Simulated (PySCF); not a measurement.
**C3H8AsB (SMILES C/C=C\B[AsH2]) at 3 levels**

Wanted: a comparison of 3 runs (HF/STO-3G, HF/3-21G, B3LYP/6-31G*) of C3H8AsB. Input form: a Python script.

The results are computed with PySCF 2.14.0.

### Step 1. The structure to begin with

The species is C3H8AsB (13 atoms), meant as a singlet with charge 0. SMILES: `C/C=C\B[AsH2]`. Geometry: a GFN2-xTB relaxation, a rough one for these elements and not checked as a minimum. This is one conformer, not always the lowest.

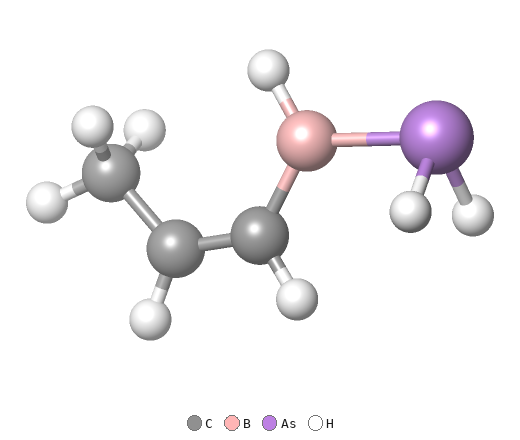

The structure, seen from a chosen angle (carbon grey, boron pink, arsenic purple, hydrogen white).

### Step 2. Energy and gradient at HF/STO-3G (run 1)

Contents of mol.xyz:

```xyz
13

C     -1.754620    -0.526000     1.082310
C     -0.360360    -0.027940     1.283950
C      0.533620     0.214090     0.313210
B      0.321690     0.034560    -1.200040
As     1.840090     0.428760    -2.497580
H     -2.274980    -0.619570     2.031900
H     -2.315390     0.153660     0.442980
H     -1.746160    -1.498900     0.593140
H     -0.082590     0.139810     2.319590
H      1.504230     0.570060     0.655210
H     -0.716670    -0.332360    -1.608910
H      2.862970    -0.253390    -1.622600
H      2.188190     1.717240    -1.793140
```

Contents of input.py:

```python
import pyscf.grad
from pyscf import gto, scf

system = gto.M(
    atom='mol.xyz',
    basis='sto-3g',
    charge=0,
    max_memory=1860,
    verbose=4,
)

mf = scf.RHF(system)
mf.conv_tol = 1e-10
mf.kernel()
if not mf.converged:
    mf = mf.newton().run(mf.mo_coeff, mf.mo_occ)

e_final = mf.e_tot
print('E = %.10f Eh' % e_final)
grad = mf.Gradients().kernel()
dip = mf.dip_moment()
pop, q = mf.mulliken_pop()
```

On the command line:

```bash
$ OMP_NUM_THREADS=1 python input.py
```

Standard output:

```text
PySCF version 2.14.0

[... 67 lines left out ...]
converged SCF energy = -2350.48669851081
[... 12 lines left out ...]
Dipole moment(X, Y, Z, Debye): -0.89400, -0.14439,  2.10609
[... 21 lines left out ...]
pop of  4 As 1s           1.99999
pop of  4 As 2s           1.99929
pop of  4 As 3s           1.99860
pop of  4 As 4s           1.71355
pop of  4 As 2px          1.99964
pop of  4 As 2py          1.99963
pop of  4 As 2pz          1.99976
pop of  4 As 3px          1.98298
pop of  4 As 3py          1.98229
pop of  4 As 3pz          1.98897
pop of  4 As 4px          0.92242
pop of  4 As 4py          0.85411
pop of  4 As 4pz          1.38622
pop of  4 As 3dxy         1.99647
pop of  4 As 3dyz         1.99515
pop of  4 As 3dz^2        1.99950
pop of  4 As 3dxz         1.99337
pop of  4 As 3dx2-y2      1.99602
pop of  5 H 1s            0.93223
pop of  6 H 1s            0.92277
pop of  7 H 1s            0.92316
pop of  8 H 1s            0.93603
pop of  9 H 1s            0.95802
pop of  10 H 1s           1.07505
pop of  11 H 1s           1.10373
pop of  12 H 1s           1.10340
 ** Mulliken atomic charges  **
charge of    0C =     -0.19343
charge of    1C =     -0.00479
charge of    2C =     -0.19482
charge of    3B =      0.15538
charge of    4As =      0.19204
charge of    5H =      0.06777
charge of    6H =      0.07723
charge of    7H =      0.07684
charge of    8H =      0.06397
charge of    9H =      0.04198
charge of   10H =     -0.07505
charge of   11H =     -0.10373
charge of   12H =     -0.10340
```

Run time: 7.8 s. Hardware: 1 thread of Intel Xeon at 2.70GHz, shared host; peak memory 0.12 GiB.

### Step 3. Energy and forces at HF/3-21G (run 2)

Contents of input.xyz:

```xyz
13

C     -1.754620    -0.526000     1.082310
C     -0.360360    -0.027940     1.283950
C      0.533620     0.214090     0.313210
B      0.321690     0.034560    -1.200040
As     1.840090     0.428760    -2.497580
H     -2.274980    -0.619570     2.031900
H     -2.315390     0.153660     0.442980
H     -1.746160    -1.498900     0.593140
H     -0.082590     0.139810     2.319590
H      1.504230     0.570060     0.655210
H     -0.716670    -0.332360    -1.608910
H      2.862970    -0.253390    -1.622600
H      2.188190     1.717240    -1.793140
```

Contents of calc.py:

```python
import pyscf.grad
from pyscf import gto

mol = gto.Mole()
mol.atom = 'input.xyz'
mol.verbose = 4
mol.charge = 0
mol.max_memory = 1860
mol.basis = '3-21g'
mol.build()

mf = mol.RHF()
mf.conv_tol = 1e-10
mf.kernel()
if not mf.converged:
    mf = mf.newton().run(mf.mo_coeff, mf.mo_occ)

e_tot = mf.e_tot
print('Final energy', e_tot)
grad = mf.Gradients().kernel()
mf.analyze()
```

On the command line:

```bash
$ OMP_NUM_THREADS=1 python calc.py
```

Standard output:

```text
PySCF version 2.14.0

[... 85 lines left out ...]
One-electron Energy =                -3839.598938084061047
[... 8 lines left out ...]
MO #4   energy= -49.6820045173537  occ= 2
[... 6 lines left out ...]
MO #11  energy= -5.76686333851207  occ= 2
[... 6 lines left out ...]
MO #18  energy= -1.98625934064249  occ= 2
[... 6 lines left out ...]
MO #25  energy= -0.584010373716691 occ= 2
[... 6 lines left out ...]
MO #32  energy= -0.340226278942953 occ= 2
[... 6 lines left out ...]
MO #39  energy= 0.30721292671023   occ= 0
[... 6 lines left out ...]
MO #46  energy= 0.575495029114241  occ= 0
[... 6 lines left out ...]
MO #53  energy= 0.820432732934954  occ= 0
[... 6 lines left out ...]
MO #60  energy= 1.13107392458267   occ= 0
[... 6 lines left out ...]
MO #67  energy= 1.36247928729542   occ= 0
[... 6 lines left out ...]
MO #74  energy= 2.24221139603952   occ= 0
[... 51 lines left out ...]
pop of  4 As 4pz          1.47796
pop of  4 As 5px          0.01431
pop of  4 As 5py          0.01077
pop of  4 As 5pz          0.00323
pop of  4 As 3dxy         1.99887
pop of  4 As 3dyz         1.99845
pop of  4 As 3dz^2        1.99868
pop of  4 As 3dxz         1.99728
pop of  4 As 3dx2-y2      1.99859
pop of  5 H 1s            0.89425
pop of  5 H 2s            0.00935
pop of  6 H 1s            0.87712
pop of  6 H 2s            0.00948
pop of  7 H 1s            0.87737
pop of  7 H 2s            0.00946
pop of  8 H 1s            0.88731
pop of  8 H 2s            0.01156
pop of  9 H 1s            0.90222
pop of  9 H 2s            0.00940
pop of  10 H 1s           1.00871
pop of  10 H 2s           0.00440
pop of  11 H 1s           1.05644
pop of  11 H 2s           0.00266
pop of  12 H 1s           1.05576
pop of  12 H 2s           0.00267
 ** Mulliken atomic charges  **
charge of    0C =     -0.28095
charge of    1C =      0.02044
charge of    2C =     -0.24426
charge of    3B =     -0.00206
charge of    4As =      0.12499
charge of    5H =      0.09640
charge of    6H =      0.11340
charge of    7H =      0.11317
charge of    8H =      0.10113
charge of    9H =      0.08838
charge of   10H =     -0.01311
charge of   11H =     -0.05909
charge of   12H =     -0.05844
Dipole moment(X, Y, Z, Debye): -1.50568, -0.32455,  2.55256
```

Run time: 7.2 s. Hardware: 1 thread of Intel Xeon at 2.70GHz, shared host; peak memory 0.15 GiB.

### Step 4. Energy and forces at B3LYP/6-31G(d) (spherical functions) (run 3)

Contents of run.py:

```python
import pyscf.grad
from pyscf import gto, dft

mol = gto.M(
    atom=[
    ('C', (-1.754620, -0.526000, 1.082310)),
    ('C', (-0.360360, -0.027940, 1.283950)),
    ('C', (0.533620, 0.214090, 0.313210)),
    ('B', (0.321690, 0.034560, -1.200040)),
    ('As', (1.840090, 0.428760, -2.497580)),
    ('H', (-2.274980, -0.619570, 2.031900)),
    ('H', (-2.315390, 0.153660, 0.442980)),
    ('H', (-1.746160, -1.498900, 0.593140)),
    ('H', (-0.082590, 0.139810, 2.319590)),
    ('H', (1.504230, 0.570060, 0.655210)),
    ('H', (-0.716670, -0.332360, -1.608910)),
    ('H', (2.862970, -0.253390, -1.622600)),
    ('H', (2.188190, 1.717240, -1.793140)),
],
    verbose=4,
    basis='6-31g*',
    max_memory=1860,
)

mf = dft.RKS(mol, xc='b3lyp')
mf.conv_tol = 1e-10
mf.grids.level = 5
mf.kernel()
if not mf.converged:
    mf = mf.newton().run(mf.mo_coeff, mf.mo_occ)

e_tot = mf.e_tot
print('Final energy', e_tot)
grad = mf.Gradients().kernel()
dip = mf.dip_moment()
pop, q = mf.mulliken_pop()
```

On the command line:

```bash
$ OMP_NUM_THREADS=1 python run.py
```

Standard output:

```text
PySCF version 2.14.0

[... 83 lines left out ...]
converged SCF energy = -2379.56674909736
Final energy -2379.566749097356
[... 12 lines left out ...]
Dipole moment(X, Y, Z, Debye): -1.38916, -0.27596,  2.62629
[... 79 lines left out ...]
pop of  4 As 4dxy         0.58765
pop of  4 As 4dyz         0.58614
pop of  4 As 4dz^2        0.58651
pop of  4 As 4dxz         0.58551
pop of  4 As 4dx2-y2      0.58748
pop of  4 As 5dxy         0.04899
pop of  4 As 5dyz         0.07078
pop of  4 As 5dz^2        0.04318
pop of  4 As 5dxz         0.07668
pop of  4 As 5dx2-y2      0.05260
pop of  5 H 1s            0.53012
pop of  5 H 2s            0.31560
pop of  6 H 1s            0.52336
pop of  6 H 2s            0.29558
pop of  7 H 1s            0.52326
pop of  7 H 2s            0.29607
pop of  8 H 1s            0.53577
pop of  8 H 2s            0.32015
pop of  9 H 1s            0.53355
pop of  9 H 2s            0.34343
pop of  10 H 1s           0.53050
pop of  10 H 2s           0.48773
pop of  11 H 1s           0.48424
pop of  11 H 2s           0.47351
pop of  12 H 1s           0.48381
pop of  12 H 2s           0.47372
 ** Mulliken atomic charges  **
charge of    0C =     -0.48126
charge of    1C =     -0.09969
charge of    2C =     -0.16411
charge of    3B =      0.13850
charge of    4As =     -0.24306
charge of    5H =      0.15428
charge of    6H =      0.18106
charge of    7H =      0.18067
charge of    8H =      0.14409
charge of    9H =      0.12303
charge of   10H =     -0.01823
charge of   11H =      0.04225
charge of   12H =      0.04248
```

Wall time 95 s (1 thread of Intel Xeon at 2.70GHz, shared host); peak memory 1 GiB.

### Step 5. Overview of the runs

| run | level | integration grid | energy (Eh) | dipole moment (D) | HOMO energy (eV) | LUMO energy (eV) | wall time |
| --- | --- | --- | --- | --- | --- | --- | --- |
| 1 | HF/STO-3G | – | -2350.486699 | 2.29 | -7.02 | 5.06 | 7.8 s |
| 2 | HF/3-21G | – | -2365.527885 | 2.98 | -9.26 | 1.44 | 7.2 s |
| 3 | B3LYP/6-31G* (spherical functions) | 5 | -2379.566749 | 2.98 | -6.56 | -2.18 | 95 s |

### Step 6. Results

| quantity | value |
| --- | --- |
| run 3: total energy | -2379.56675 Eh |
| run 3: dipole moment | 2.98 D |
| run 3: HOMO energy | -6.56 eV |
| run 3: LUMO energy | -2.18 eV |
| run 3: HOMO–LUMO gap | 4.38 eV |
| run 3: largest force on an atom | 1.056 eV/Å |

**Reading.** The dipole moment (its size) runs from 2.29 D (HF/STO-3G) to 2.98 D (B3LYP/6-31G*). The two ends differ in method and basis. The HOMO–LUMO gap runs from 4.38 eV (B3LYP/6-31G*) to 12.08 eV (HF/STO-3G). In run 1 the basis is minimal, so the values are rough. All runs together took 1.8 min, the longest 95 s.
